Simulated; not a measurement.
Single-point calculation, with input and output: RbGdSe2

RbGdSe2 (R-3m, 4 atoms in the cell), set up with DFT, PBEsol, plane waves, PAW.

The structure was built on a prototype by a generator; it need not be a known phase.

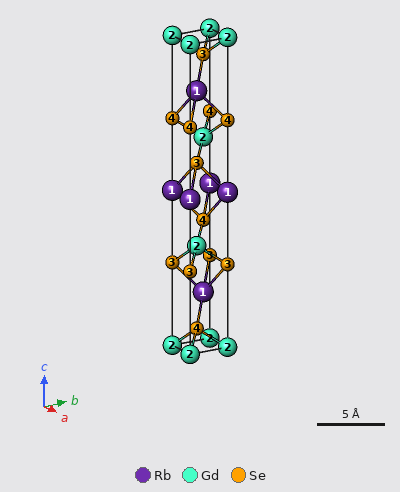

Fig. 1: The structure (ball-and-stick view of the cell 3 times as large as that of the calculation, set on its symmetry axes, seen slightly off an axis; atoms are numbered from 1 in the order of the input). An atom can appear more than once, as a periodic image. Near neighbours in the periodic cell (some may lie outside the picture): Rb has 6 Se at 3.40 Å; Gd has 6 Se at 2.89 Å; Se has 3 Gd at 2.89 Å and 3 Rb at 3.40 Å.

**Input file**
```yaml
crystal:
  lattice:
    - [2.1080043583, 1.2170568821, 7.8483645206]
    - [-2.1080043583, 1.2170568821, 7.8483645206]
    - [0.0, -2.4341137692, 7.8483645198]
  atoms:
    - { symbol: Rb, position: [0.5, 0.5, 0.5] }
    - { symbol: Gd, position: [0.0, 0.0, 0.0], spin: 7.6 }
    - { symbol: Se, position: [0.2673207324, 0.2673207324, 0.2673207324] }
    - { symbol: Se, position: [0.7326792676, 0.7326792676, 0.7326792676] }
basis:
  ecutwfc: 420
  ecutrho_ratio: 12
kpoints:
  mp_grid: { grid: [9, 9, 9] }
hamiltonian:
  xc: pbesol
scf:
  occupations: { method: gaussian, width: 0.02 }
  lower_state_search: "off"
  n_extra_bands: 1
output:
  forces: true
  eigenvalues: true
  stress: true
magnetization:
  spin_polarized: true
```

Command:
```bash
dft run input.yaml --threads 8 --pin off --max-ram 14336MiB --backend cpu --events-out ev --progress --plain --runs-dir out
```

**The program's output**
```
Error: inconsistent input (scf.n_extra_bands): n_bands = 31 cannot host the net starting moment |Σ_I m_I| = 7.6000 μB: with N_el = 59 the majority spin channel must hold (N_el + |M|)/2 = 33.3000 electrons at no more than one per band — at least 34 bands (31 bands cap the reachable moment at 2·n_bands − N_el = 3.0000 μB); raise scf.n_extra_bands until at least 34 bands are solved (omitted, it auto-derives to 40) or lower the seeds (crystal.atoms[].spin / magnetization.per_species / magnetization.initial_magnetization)
```

**Outcome**

- outcome: refused by the program
- space group (tolerance 0.01 Å): R-3m (166)
- hardware: 8 threads of INTEL XEON PLATINUM @ 2.10GHz (Emerald Rapids), 24 GiB of memory available, shared host

**Diagnosis**

Settings chosen away from the usual ones: basis.ecutrho_ratio set to 12; scf.n_extra_bands set to 1. The program refused the input: “inconsistent input (scf.n_extra_bands): n_bands = 31 cannot host the net starting moment |Σ_I m_I| = 7.6000 μB: with N_el = 59 the majority spin channel must hold (N_el + |M|)/2 = 33.3000 electrons at no more than one per band — at least 34 bands (31 bands cap the reachable moment at 2·n_bands − N_el = 3.0000 μB) …”

Cost: the run behind this (4 atoms in its input) lasted 0.12 s of wall time on 8 threads of Intel Xeon Platinum 8581C (Emerald Rapids). The machine was shared, so the time is rough. The program was a development build.
